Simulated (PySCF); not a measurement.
**C₁₀H₂₃AlN₂: density, localisation and related maps**

The calculation's input:

```
{"job": {"kind": "uv", "xc": "CAM-B3LYP", "basis": "def2-SVPD", "ip": false, "nstates": 15}, "charge": 0, "multiplicity": 1}
Al     1.225313    -0.060813     1.016440
C      0.988389    -0.166364     2.967852
H     -0.074769    -0.127793     3.258401
H      1.500931     0.660474     3.489665
H      1.406452    -1.100761     3.381594
C      3.031437     0.011961     0.236533
H      3.004375     0.101368    -0.862542
H      3.621393    -0.889893     0.475990
H      3.609473     0.871023     0.619808
N     -0.100268     1.034351     0.094776
C     -0.467538     2.397613    -0.195151
C      0.337099     2.942114    -1.374540
C     -0.265507     3.245394     1.053997
C     -0.674937    -0.055126    -0.408348
C     -1.882703     0.006367    -1.295209
N     -0.046924    -1.152033     0.006676
C     -0.355702    -2.538082    -0.271910
C     -1.723067    -2.971950     0.254558
C     -0.130507    -2.923056    -1.733847
H     -1.540619     2.444064    -0.460189
H      0.061389     3.983731    -1.602041
H      1.413600     2.908892    -1.144128
H      0.173417     2.338248    -2.280346
H      0.795251     3.237920     1.353871
H     -0.854066     2.847981     1.893702
H     -0.560483     4.290756     0.878436
H     -2.122152    -0.964205    -1.737569
H     -1.726259     0.733408    -2.104479
H     -2.751543     0.346220    -0.710179
H      0.389590    -3.105863     0.310587
H     -1.830400    -2.687889     1.311843
H     -2.552519    -2.514681    -0.305874
H     -1.837248    -4.064342     0.178602
H     -0.216938    -4.012754    -1.864722
H     -0.859954    -2.450838    -2.409592
H      0.874871    -2.615535    -2.057133
```

Run with:

```sh
OMP_NUM_THREADS=2 python probes_run.py task.json out
```

Geometry: PBE0-D3(BJ)/def2-SVP.

Computed with PySCF 2.14.0, CAM-B3LYP/def2-SVPD, SCF density, gas phase.

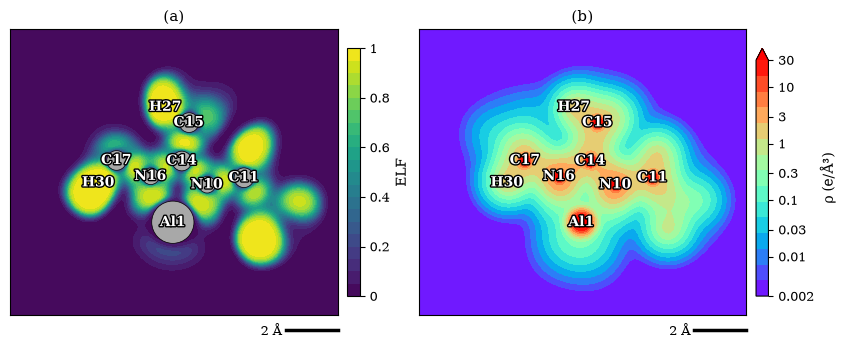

Figure 1. (a) ELF; (b) electron density on the plane of atoms Al1, C14 and N10. Grey discs cover the atomic cores in the ELF map.

Interpret the plot.

The section cuts through Al, N, C and H sites.
C–N (1.33 Å): ρ at the midpoint is about 2.5 e/Å³; the ELF peaks at about 0.90 between the atoms (a covalent bond).
C–C (1.50 Å): ρ is about 1.8 e/Å³ halfway; the ELF peaks at about 0.95 between the atoms: a shared electron pair.
Al–N (1.95 Å): the density is about 0.59 e/Å³ at the midpoint; the ELF peaks at about 0.90 in the valence shell of N, 0.7 Å from its nucleus, and is about 0.65 at the midpoint.
C–H (1.09 Å): ρ at the midpoint is about 2 e/Å³; the ELF climbs to about 1 towards the hydrogen, as it does in any bond to H; an ordinary covalent bond to hydrogen.
C–N (1.44 Å): ρ is about 2 e/Å³ halfway; the ELF peaks at about 0.95 between the atoms; a covalent bond.

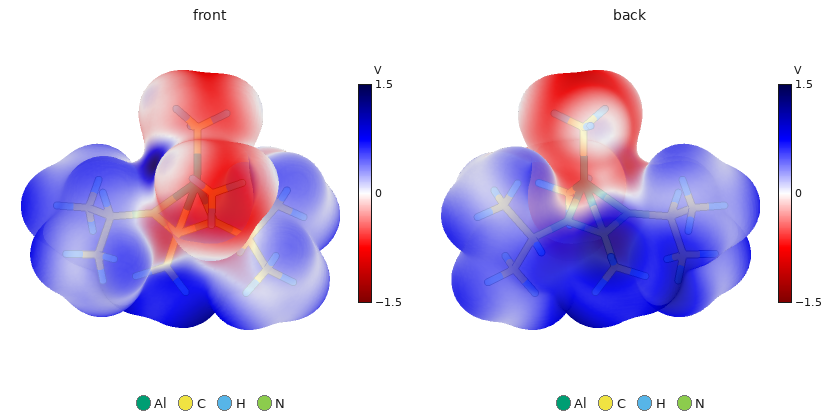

Figure 2. The molecular electrostatic potential painted on the density surface at 0.002 e/bohr³, seen from the front and from behind; red is negative and blue positive.

Which sites attract a positive test charge, and which a negative one?

A positive charge is drawn to the negative regions and a negative charge to the positive ones. The most negative region (about −0.9 V, or −21 kcal/mol for a unit charge) lies over C2 and C6, the most positive (about +1.2 V, or +28 kcal/mol for a unit charge) over Al1, H27, H28 and H29.

Run time: the TDDFT CAM-B3LYP/def2-SVPD run behind this (36 atoms in its input) took 6.3 min (wall time) on 2 threads of Intel Xeon Platinum 8259CL, with a peak memory of 4 GiB. The host was shared, so the time is rough.
